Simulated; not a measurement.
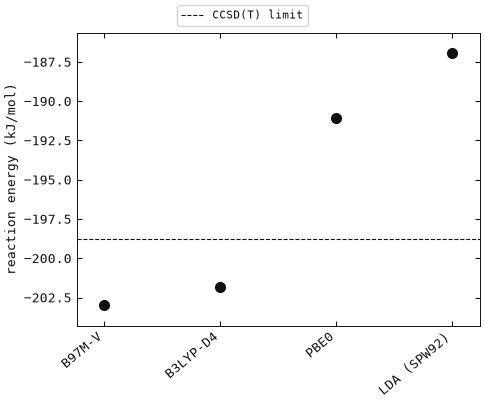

Electronic reaction energy of AlBSi₂H₈O ([AlH2][B]([SiH3])O[SiH3]) + CH₄OS (OCS) → CH₅AlOS ([AlH2][O]CS) + BSi₂H₇O ([SiH3]BO[SiH3]) (SMILES in brackets) at several levels (functionals in def2-TZVPP unless a basis is named), isolated molecules at PBE0-D4 triple-zeta geometries, minima by their frequencies, no zero-point or thermal terms. The line is frozen-core CCSD(T) at the basis limit (MP2 extrapolated from triple and quadruple zeta, plus CCSD(T) less MP2 in a smaller set). No dispersion term is added to PBE0.

**What range do the values span, the line included?**

From −203.0 kJ/mol (B97M-V) to −186.9 kJ/mol (LDA (SPW92)).

**What do zero-point energy and temperature add?**

Zero-point change −1.0 kJ/mol; at 298.15 K and 1 bar the CCSD(T) limit plus thermal terms gives an enthalpy of reaction of −202.0 and a free energy of −198.2 kJ/mol (harmonic PBE0-D4 modes, ideal gas).

Known limits of this run: one conformer of each flexible molecule.
